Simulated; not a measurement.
# Adsorbates on Ag(100) at a quarter monolayer

Which adsorbates raise and which lower the work function of Ag(100), and does electronegativity tell?

Set-up. Plane waves with PAW datasets (the program's set soft_2), PBE; unreconstructed slabs of 4 layers at the tabulated experimental lattice constant with the lower two held, one adsorbate in a 2×2 cell relaxed from the site named, 6×6 k-points (12×12 for the clean 1×1 cell), 18 Å of vacuum, dipole correction. The dipole per adsorbate is the change of the cell's dipole; electronegativities are Pauling's.

The runs side by side:

| system | starting site | electronegativity, adsorbate less metal | clean (eV) | covered (eV) | change (eV) | dipole per adsorbate (D) |
| --- | --- | --- | --- | --- | --- | --- |
| Cs/Ag(100) | hollow | −1.14 | 4.24 | 1.64 | −2.61 | +2.31 |
| K/Ag(100) | hollow | −1.11 | 4.24 | 1.70 | −2.54 | +2.27 |
| Na/Ag(100) | hollow | −1.00 | 4.24 | 2.16 | −2.08 | +1.87 |
| Li/Ag(100) | hollow | −0.95 | 4.24 | 2.69 | −1.55 | +1.40 |
| I/Ag(100) | hollow | +0.73 | 4.24 | 4.67 | +0.43 | −0.39 |
| O/Ag(100) | hollow | +1.51 | 4.24 | 4.89 | +0.65 | −0.67 |
| Br/Ag(100) | hollow | +1.03 | 4.24 | 5.01 | +0.77 | −0.70 |
| S/Ag(100) | hollow | +0.65 | 4.24 | 5.14 | +0.90 | −0.84 |
| F/Ag(100) | hollow | +2.05 | 4.24 | 5.15 | +0.91 | −0.84 |
| Cl/Ag(100) | hollow | +1.23 | 4.24 | 5.18 | +0.94 | −0.86 |

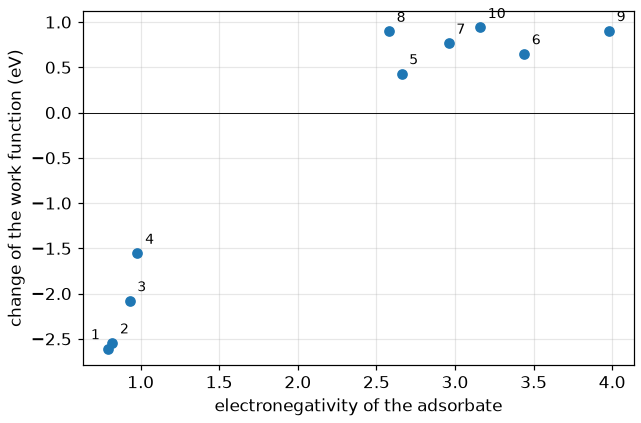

Change of the work function at 0.25 ML.

**Answer.** The change runs from −2.61 eV (Cs/Ag(100)) to +0.94 eV (Cl/Ag(100)); falls of over 0.15 eV: 4, rises: 6, in between: 0. Over all rows it follows the electronegativity of the adsorbate closely (correlation 0.94); among the 6 adsorbates with an electronegativity over 1.8 alone the correlation is 0.34. Of the 6 adsorbates whose electronegativity passes the metal's by 0.25 or more, 6 raise it by over 0.15 eV. A positive dipole has its positive end outwards. Worked for Cs/Ag(100): +2.31 D is +0.481 e·Å, one in 33.5 Å², and the Helmholtz step −180.95 V·Å × p/A is −2.60 eV against a change of −2.61 eV; what is left is a shift on the thin slab's other side.

**Limits.** One starting site was run; real layers may sit elsewhere, sink into the surface or rebuild it. Changes under about 0.15 eV are within the error of slabs this thin. The runs are without spin. The table is a selection: not every member that was run is listed.

Measured cost of this study's runs, whether or not they are used above (PBE, cutoff 420 eV), on shared hosts:

| run | formula | atoms | k-mesh | hardware | runs | wall time |
| --- | --- | --- | --- | --- | --- | --- |
| relaxation of atoms | Ag; Ag4S | 4 to 5 | 12×12×1 | 4 threads of AMD EPYC 9R45 (Zen 5) | 3 | 4.8 to 6.9 s each |
| relaxation of atoms and DOS | CsAg16; Ag16S | 17 | 6×6×1 | 4 threads of AMD EPYC 9R45 (Zen 5) | 2 | 48 to 67 s each |
| relaxation of atoms | Ag | 4 | 12×12×1 | 4 threads of AMD EPYC 9R14 (Zen 4) | 1 | 8.8 s |
| relaxation of atoms and DOS | KAg16 | 17 | 6×6×1 | 4 threads of AMD EPYC 9R14 (Zen 4) | 1 | 96 s |
| relaxation of atoms | various | 4 to 5 | 12×12×1 | 4 threads of Arm Neoverse V2 | 7 | 15 to 27 s each |
| relaxation of atoms and DOS | various | 17 | 6×6×1 | 4 threads of Arm Neoverse V2 | 4 | 2.5 to 3.1 min each |
| relaxation of atoms | Ag; LiAg4 | 4 to 5 | 12×12×1 | 4 threads of Intel Xeon Platinum 8488C (Sapphire Rapids) | 2 | 12 to 13 s each |
| relaxation of atoms and DOS | LiAg16 | 17 | 6×6×1 | 4 threads of Intel Xeon Platinum 8488C (Sapphire Rapids) | 1 | 83 s |
| relaxation of atoms | Ag; Ag4I | 4 to 5 | 12×12×1 | 4 threads of Arm Neoverse V1 | 2 | 18 to 82 s each |
| relaxation of atoms and DOS | Ag16I | 17 | 6×6×1 | 4 threads of Arm Neoverse V1 | 1 | 2.8 min |
| relaxation of atoms | Ag; Ag4O | 4 to 5 | 12×12×1 | 4 threads of Arm Neoverse N1 | 2 | 31 to 54 s each |
| relaxation of atoms and DOS | Ag16O | 17 | 6×6×1 | 4 threads of Arm Neoverse N1 | 1 | 5 min |
